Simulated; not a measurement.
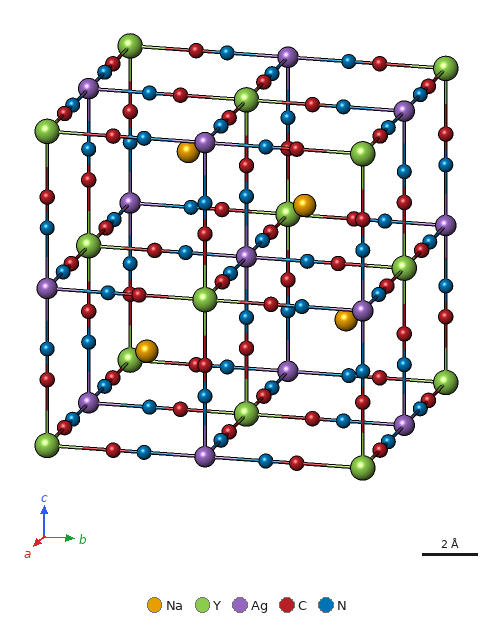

The structure as given in the input (ball-and-stick view of the cell 4 times as large as that of the calculation, set on its symmetry axes, seen slightly off an axis). An atom can appear more than once, as a periodic image.

Band-structure calculation, with input and output: NaYAgC$_{6}$N$_{6}$ (part 1 of 2)

NaYAgC$_{6}$N$_{6}$ (15 atoms in the cell), computed with DFT PBE, scalar-relativistic, plane waves, PAW, spin-polarised.

The structure was made by a generator, so it may or may not be a known phase. Figures and captions count atoms from 1; the log counts them from 0 in places.

## Input file
```yaml
crystal:
  lattice:
    - [0.0, 5.9554190885, 5.9554190885]
    - [5.9554190885, 0.0, 5.9554190885]
    - [5.9554190885, 5.9554190885, 0.0]
  atoms:
    - { symbol: Na, position: [0.25, 0.25, 0.25] }
    - { symbol: "Y", position: [0.0, 0.0, 0.0] }
    - { symbol: Ag, position: [0.5, 0.5, 0.5], spin: 0.58 }
    - { symbol: C, position: [0.7908260974, 0.2091739026, 0.2091739026] }
    - { symbol: C, position: [0.7908260974, 0.2091739026, 0.7908260974] }
    - { symbol: C, position: [0.7908260974, 0.7908260974, 0.2091739026] }
    - { symbol: C, position: [0.2091739026, 0.7908260974, 0.7908260974] }
    - { symbol: C, position: [0.2091739026, 0.7908260974, 0.2091739026] }
    - { symbol: C, position: [0.2091739026, 0.2091739026, 0.7908260974] }
    - { symbol: "N", position: [0.6927420269, 0.3072579731, 0.3072579731] }
    - { symbol: "N", position: [0.6927420269, 0.3072579731, 0.6927420269] }
    - { symbol: "N", position: [0.6927420269, 0.6927420269, 0.3072579731] }
    - { symbol: "N", position: [0.3072579731, 0.6927420269, 0.6927420269] }
    - { symbol: "N", position: [0.3072579731, 0.6927420269, 0.3072579731] }
    - { symbol: "N", position: [0.3072579731, 0.3072579731, 0.6927420269] }
basis:
  ecutwfc: 420
kpoints:
  mp_grid: { grid: [6, 6, 6] }
  band_path:
    path:
      - [[0.0, 0.0, 0.0], [-0.5, -0.5, 0.0], [-0.375, -0.375, 0.25]]
      - [[-0.375, 0.0, 0.375], [0.0, 0.0, 0.0], [0.0, 0.0, 0.5], [-0.5, -0.25, 0.25], [-0.5, -0.5, 0.0]]
    npoints: 10
hamiltonian:
  xc: pbe
scf:
  occupations: { method: gaussian, width: 0.1 }
  n_extra_bands: 37
output:
  forces: true
  stress: true
  eigenvalues: true
  populations: true
  dos: { projected: true, de: 0.02, nscf_kmesh: { grid: [8, 8, 8] } }
  bader: false
  write_density: true
  write_potential: true
  elf: true
  volumetric_format: npy
magnetization:
  spin_polarized: true
checkpoint:
  read: start.run
  write: ck
  compress: false
  write_wavefunctions: false
  write_every: 100000
```

Machine: 1 thread of Intel Xeon @ 2.50GHz (Skylake/Cascade Lake), 189 GiB of memory available, shared host.

Command:
```bash
dft run input.yaml --threads 1 --pin off --max-ram 2560MiB --backend cpu --events-out ev --progress --plain --runs-dir out
```

## What the program printed
```
scf.n_extra_bands = 37 over 47 filled bands (N_el = 93.0): the run solves 84 bands
Engine: dft, x86_64-unknown-linux-gnu
Pseudopotentials: kind: paw
Pseudopotential: Na, paw, valence charge 9, recommended cutoff 420 eV (normal), Na.paw
Pseudopotential: Y, paw, valence charge 11, recommended cutoff 420 eV (normal), Y.paw
Pseudopotential: Ag, paw, valence charge 19, recommended cutoff 420 eV (normal), Ag.paw
Pseudopotential: C, paw, valence charge 4, recommended cutoff 420 eV (normal), C.paw
Pseudopotential: N, paw, valence charge 5, recommended cutoff 420 eV (normal), N.paw
Functional definition: PBE
  parameter kappa = 0.804
  parameter beta = 0.06672455060314922
  exchange = pbe_x(kappa = kappa, mu = beta*pi^2/3)
  correlation = pbe_c(beta = beta)
Crystal: 15 atoms, lattice volume = 422.442 Å³
Basis set: ecut = 420 eV, 8363 PW (Γ), exchange–correlation on 120×120×120 points (8 copies of the dense FFT grid, shifted against one another)
Bands: 84, of which v1, the nominal top of the filled ones, is band 47 counted from 1 (46 counted from 0)
Symmetry: 24 space group operations
Space group: F-43m (ITA 216), of the structure as read, at distance tolerance 7.5e-5 Å
Magnetic group: BNS 216.74 (UNI 1576), of the structure as read, at distance tolerance 7.5e-5 Å
k-points: 16 of 216 (time reversal used)
Non-local potential: Na, projectors of the file, l = 0: 3, l = 1: 2, l = 2: 1
Non-local potential: Y, projectors of the file, l = 0: 3, l = 1: 2, l = 2: 2, l = 3: 1
Non-local potential: Ag, projectors of the file, l = 0: 3, l = 1: 2, l = 2: 2, l = 3: 1
Non-local potential: C, projectors of the file, l = 0: 2, l = 1: 2, l = 2: 1
Non-local potential: N, projectors of the file, l = 0: 2, l = 1: 2, l = 2: 1
PAW form: soft (Blöchl's): semilocal exchange-correlation on the pseudo side does not see the compensation charge
PAW one-centre angular grid: Na, 110 points (default); XC on 64 Gauss nodes
PAW one-centre angular grid: Y, 590 points (default); XC on 64 Gauss nodes
PAW one-centre angular grid: Ag, 590 points (default); XC on 64 Gauss nodes
PAW one-centre angular grid: C, 110 points (default); XC on 64 Gauss nodes
PAW one-centre angular grid: N, 110 points (default); XC on 64 Gauss nodes
Initial density: read from a saved state, or passed on in memory by an earlier SCF of this step, an earlier step, the calling program or the single point that the run made first
Starting moments: Σ|m| = 0.58 μB on 1 of 15 sites; this step starts from the density that it was given
Initial wavefunctions: pseudopotential atomic-orbital guess
Functional: x = pbe(κ = 0.804, μ = 0.2195149727645171), c = pbe(β = 0.06672455060314922)
iter 1 solved again at ethr=5.83e-8 eV; its pass at ethr=3.10e-3 eV (dr2=5.42e-5 eV) is discarded
SCF iter   1: F=—  HF=-16729.982018 eV  |F-HF|=—  |Δ(HF+E_count)|=         —  Δρ=1.12e-7 (↑1.06e-7 ↓1.12e-7)  dr2=1.15e-10  dr2_m=8.70e-12  M=1.000 μB ∫|m|=1.106 μB  β_m=0.30  ethr=5.83e-8  ⟨swp⟩=4.2  Hψ=21553  notcnv=0
eigensolver tolerance schedule: the retry pair's looser diagonalisation over-reported the residual by 472492.61 of it (diagonalisation noise at an unbounded share of the residual, at the tolerance the schedule requests for it); recorded, not acted on — ethr = c·dr2/N_el stays at c = 1.0e-1
preconditioner: auto → none  [metal: Δε(μ)=0.011 eV  Ē_g=12.779 eV  σ=0.100 eV  W_gap=0.06  n_scr=64 (ndim 8)  ℏωp=15.0 eV  f_vac=0.412  D(μ)=9.87/eV (n_scr^D=58)]
SCF iter   2: F=-16729.982018 eV  HF=-16729.982018 eV  |F-HF|=3.78e-10  |Δ(HF+E_count)|=   6.89e-7  Δρ=1.61e-7 (↑1.45e-7 ↓1.61e-7)  dr2=4.30e-10  dr2_m=1.74e-11  M=1.000 μB ∫|m|=1.106 μB  ethr=1.00e-12  ⟨swp⟩=16.9  Hψ=18411  notcnv=0
SCF 1 converged in 2 iterations: F = -16729.982018 eV  dr2 = 4.30e-10
  greatest PAW one-centre occupation: 1.000 electrons in one spin orbital (limit 2), on the Ag atom at site 2 (counted from 0), in its partial waves of l = 0
WARN: The output density's exchange-correlation potential varies sharply where the density is thin. Do not read a vacuum level from v_tot or v_xc, or from such a field of the output density. On a cell that repeats whose density bears no net charge and no dipole along the vacuum's axis use v_es (v_loc + v_h of the components); under efield.dipole_correction with no amplitude use v_es + v_field, which holds any external_charges[].barrier, or the levels of the report's work_function block, which leave it out; under a non-zero efield.amplitude the vacuum is tilted and has no level; on a cell that repeats and bears such a dipole with no correction it is tilted too, and efield.dipole_correction with no amplitude gives each side of its ramp a level where efield: is served; in a cell that repeats whose density bears a net charge (total_charge, or a fill off its count) it is curved and has none; of a slab under crystal.periodic whose density bears no net charge use v_es, which has a level on each side, short of where the two are joined; of another it falls or rises all the way out and has none; of a slab beside external_charges read slab_vacuum_level instead, which it has where they leave it neutral. The grid or the basis barely resolves most such structure, and the values can differ between equally converged runs; as a rule a tighter scf.convergence.dr2_threshold does not remove it. Where the density itself ripples (under the LDA too) a higher basis.ecutwfc lessens it. The files hold the spikes' plane waves up to the density's cutoff. Files: v_tot_of_output_density and the like, and their columns of v_z.tsv (output.write_potential); v_xc_of_output_density and the like, and their columns of v_comp_z.tsv (output.write_potential_components). Measured: with its Gaussian average of σ = 0.25 Å subtracted twice, the exchange-correlation potential is over 0.1 eV at 1599 of the grid points where the equally averaged density (valence and model cores) is under 1e-3 e/Å³, and 1.53 eV at the most among them, at an averaged density of 7.3e-4 e/Å³. The input density's (outcome.potential() and, of a run that writes arrays, v_tot and v_xc) is over 0.1 eV, so measured, at 1599 points of its own thin density, 1.53 eV at the most. See output.write_potential in the manual, Limitations
NSCF: frozen V_eff on 62 k-points
NSCF: frozen V_eff on 29 k-points
SCF converged after 2 iterations
Magnetization: 1.0000 μB (47.0000 up, 46.0000 down)
Absolute magnetization: 1.1068 μB (∫|ρ↑−ρ↓|, with the PAW one-centre terms)
Spin contamination: 0.0009 ħ² per cell (⟨S²⟩ above its minimum at these occupations)
Per-site moments (μB) at R_I (Å): [(-0.00021745630974240985, 1.7486287947038968), (0.004785375138531457, 1.0277175581970657), (0.527751995738195, 0.9469841255790631), (0.0049870373781892435, 0.48190869023012084), (0.004987037378189255, 0.4819086902301214), (0.004987037378189257, 0.4819086902301214), (0.004987037378189271, 0.4819086902301214), (0.004987037378189216, 0.48190869023012084), (0.004987037378189211, 0.48190869023012084), (0.031919272727852895, 0.48190869023012084), (0.03191927272785299, 0.4819086902301214), (0.03191927272785303, 0.4819086902301214), (0.03191927272785299, 0.4819086902301214), (0.03191927272785286, 0.48190869023012084), (0.031919272727852895, 0.48190869023012084)]
Free energy (F): -16729.982018 eV
Harris-Foulkes:  -16729.982018 eV  (|F-HF|=3.78e-10)
Internal energy: -16729.932655 eV  (E = F + TS)
E sigma→0 (E₀):  -16729.957337 eV
Entropy (-TS):   -0.049362 eV (-3.291 meV/atom)
Fermi energy:    -0.632003 eV
--- Per-component energies (eV) ---
  E_band       = -1430.065805
  E_kinetic    = 2221.119323
  E_local      = -12325.611484  (includes V_loc(G=0)·N_el)
  E_nonlocal   = 701.284858
  E_hartree    = 4947.678982
  E_xc         = -1023.008678
  E_vxc        = -1266.464182  (∫ρ·V_xc dr)
  E_paw        = -8347.581708  (= ΣΔE_a)
  E_vpaw       = -655.754213  (= ΣTr[D̂ρ^β])
  E_aug_tail   = 0.000876  (compensation charges beyond the density's cutoff)
  E_ewald      = -2903.814825
  E_smearing   = -0.049362  (= −TS)
  E_closure    = -0.000000  (closes the sum)
  Σ components = -16729.982018   (vs F -16729.982018, Δ=0.00e0)
--- Forces (eV/Å), atoms counted from 1 ---
  atom   1  Na    -0.00000000     0.00000000     0.00000000
  atom   2  Y      0.00000000    -0.00000000     0.00000000
  atom   3  Ag    -0.00000000     0.00000000     0.00000000
  atom   4  C      0.00043159     0.00000000     0.00000000
  atom   5  C      0.00000000    -0.00043159    -0.00000000
  atom   6  C      0.00000000    -0.00000000    -0.00043159
  atom   7  C     -0.00043159    -0.00000000    -0.00000000
  atom   8  C     -0.00000000     0.00043159     0.00000000
  atom   9  C     -0.00000000     0.00000000     0.00043159
  atom  10  N     -0.00168071    -0.00000000     0.00000000
  atom  11  N     -0.00000000     0.00168071     0.00000000
  atom  12  N     -0.00000000     0.00000000     0.00168071
  atom  13  N      0.00168071     0.00000000     0.00000000
  atom  14  N      0.00000000    -0.00168071    -0.00000000
  atom  15  N      0.00000000    -0.00000000    -0.00168071
  max |Σ_I F_I| component: 6.29e-18 eV/Å
--- Stress (GPa, compression-positive) ---
        0.006437       0.000000      -0.000000
        0.000000       0.006437       0.000000
       -0.000000       0.000000       0.006437
  P = ⅓ Tr σ = 0.0064 GPa (0.064 kbar)
--- Band table (eV; the first three rows and the last of 32) ---
  k-point 0 ↑: bands = ["-91.6696", "-55.1366", "-55.1366", "-55.1366", "-54.2528", "-42.2054", "-26.1479", "-26.1479", "-26.1479", "-22.2121", "-22.2121", "-22.2121", "-17.3908", "-17.2997", "-17.2997", "-17.2997", "-17.2872", "-17.2872", "-7.3544", "-6.8288", "-6.8288", "-6.0662", "-6.0662", "-6.0662", "-4.7112", "-4.4359", "-4.4359", "-4.4359", "-4.2159", "-4.2159", "-3.4635", "-3.4635", "-3.4635", "-3.3711", "-3.3711", "-3.3711", "-3.0860", "-3.0860", "-3.0860", "-3.0441", "-3.0441", "-3.0441", "-2.9905", "-2.9905", "-2.9905", "-1.1752", "-1.1752", "2.0293", "2.0293", "2.0293", "2.1146", "4.0627", "4.0627", "4.0627", "4.9139", "4.9139", "4.9139", "5.5235", "5.6193", "5.6193", "5.6193", "5.8932", "5.8932", "5.8932", "6.4451", "6.4451", "6.4451", "6.4814", "6.4814", "7.0114", "7.4677", "7.4677", "8.1662", "8.1662", "8.1662", "8.6853", "8.6853", "8.6853", "9.8319", "9.9832", "10.8259", "10.8259", "10.8259", "10.9600"]
```

Timing: the run behind this (15 atoms in its input, 2 SCF iterations) took 14 min of wall time on one thread of Intel Xeon at 2.5 GHz (Skylake/Cascade Lake). The machine was shared, and the program was a development build.
